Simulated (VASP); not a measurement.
# Match the bands to the compounds

PdTe₂ and PtTe₂ in single layers of one structure, both from a PBE calculation by VASP. They differ in one element alone, Pd and Pt, which stand in one column of the periodic table. Each panel has its zero at its own valence-band top.

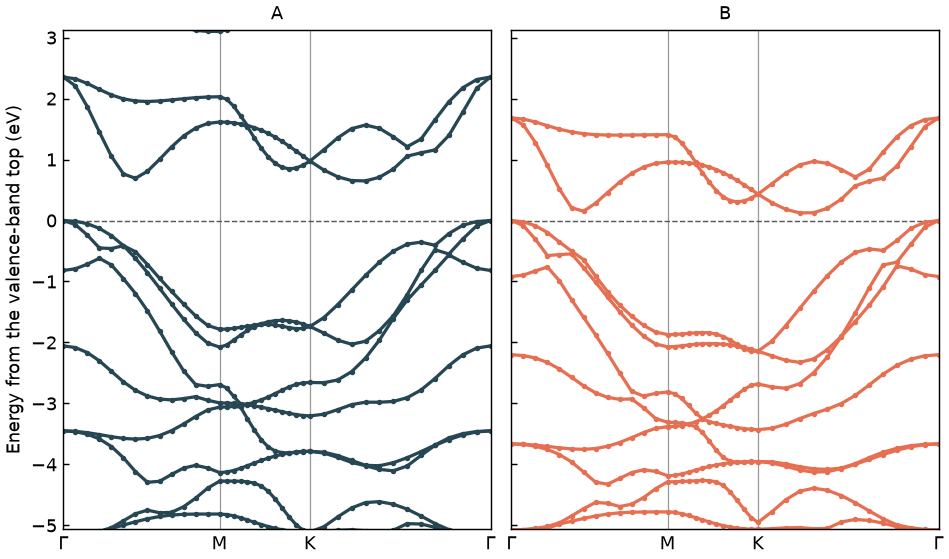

**Which panel shows which compound? The gap rises down the column in these runs.**

A is PtTe₂ and B is PdTe₂.

| compound | a (Å) | gap on the path (eV) | kind | valence top | conduction bottom |
| --- | --- | --- | --- | --- | --- |
| PdTe₂ | 3.96 | 0.12 | indirect | Γ | between K and Γ (about 23 % of the way from K) |
| PtTe₂ | 3.97 | 0.65 | indirect | Γ | between K and Γ (about 31 % of the way from K) |

Both gaps are indirect on this path. Spin–orbit coupling is left out, which matters most for the heaviest of them.

Wall times of the underlying runs (VASP, SCF and bands, PBE+D3(BJ), 3 atoms, k-mesh 9×9×1, cutoff 350 eV), all on 4 MPI ranks of Intel Xeon 6975P-C (Granite Rapids), shared host:

| formula | wall time |
| --- | --- |
| Te2Pd | 18 s |
| Te2Pt | 11 s |
